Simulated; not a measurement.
BrClCuHSi (SMILES Cl[SiH+][Cu-][Br])

Input

```
crystal:
  periodic: [false, false, false]
  atoms:
    - {symbol: Br, position_ang: [-1.974053, -1.782438, 3.907343]}
    - {symbol: Cl, position_ang: [-4.544165, 0.961024, -0.624462]}
    - {symbol: Cu, position_ang: [-2.524111, -1.030472, 1.871285]}
    - {symbol: Si, position_ang: [-3.010233, -0.335062, -0.144239]}
    - {symbol: H, position_ang: [-2.416478, -0.602580, -1.498703]}
basis:
  gaussian: {orbitals: def2-TZVPD}
hamiltonian: {xc: pbe0}
output: {forces: true, orbitals: {seedname: orbitals}}
```

Run with:

```sh
dft run input.yaml --threads 1 --pin off --max-ram 2610MiB --events-out events.jsonl --progress --plain --runs-dir runs
```

Geometry: B3LYP-D3(BJ)/def2-SVP.

All numbers below come from isolated molecule in a Gaussian basis; Kohn-Sham density functional theory, functional PBE0.

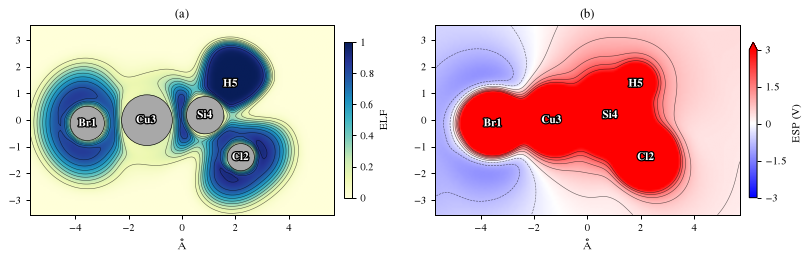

Figure 1. (a) ELF; (b) electrostatic potential on the molecular plane. Grey discs cover the atomic cores in the ELF map.

Q: Describe what can be read from this map.

A: Atoms in the plane: Br, Cl, Cu, Si and H. Si–Cl (2.06 Å): the ELF peaks at about 0.85 between the atoms; a shared but strongly polarised pair. Cu–Si (2.19 Å): the ELF peaks at about 0.80 between the atoms. Cu–Br (2.24 Å): the ELF peaks at about 0.75 in the valence shell of Br, 0.9 Å from its nucleus, and is about 0.50 at the midpoint. Si–H (1.50 Å): the ELF climbs to about 1 towards the hydrogen, as it does in any bond to H. The ELF also peaks beside Cl2, away from the bonds: lone-pair regions. In this plane, outside the dense part of the molecule, the potential is most negative (−1.3 V) near Br1.

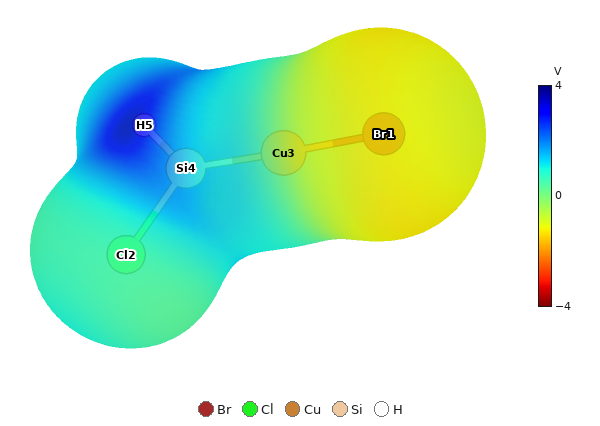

Figure 2. The electrostatic potential painted on the density surface at 0.002 e/bohr³, seen at a tilt; the colour scale runs from red (negative) to blue (positive).

Q: Describe the electrostatic potential map.

A: The most negative region (about −1.3 V) lies over Br1, the most positive (about +3.4 V) over Si4.

Q: What dipole moment does the calculation give?

A: Its dipole moment is 6.21 D.

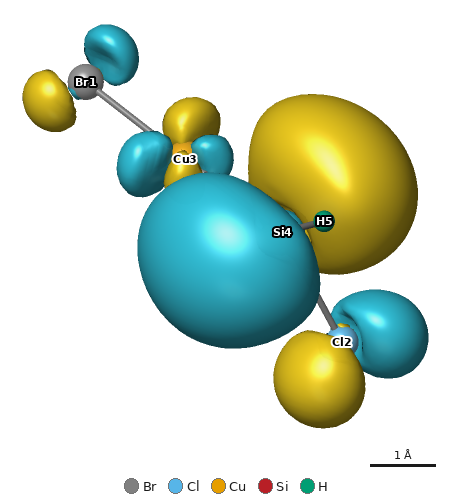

Figure 3. The LUMO at ±0.08 Å⁻³ᐟ² (yellow and cyan are the two phases), seen at an oblique angle.

Q: What is the character of this orbital?

A: Its weight (Hirshfeld) is mainly on Si4 (about 65 %), Cu3 (about 15 %) and Cl2 (about 10 %); it changes sign across the molecular plane (π type). Its energy is −4.13 eV.

The run behind this (5 atoms in its input) took 8.4 s of wall time on one thread of AMD EPYC 9R45 (Zen 5). The host was shared, and the program was a development build.
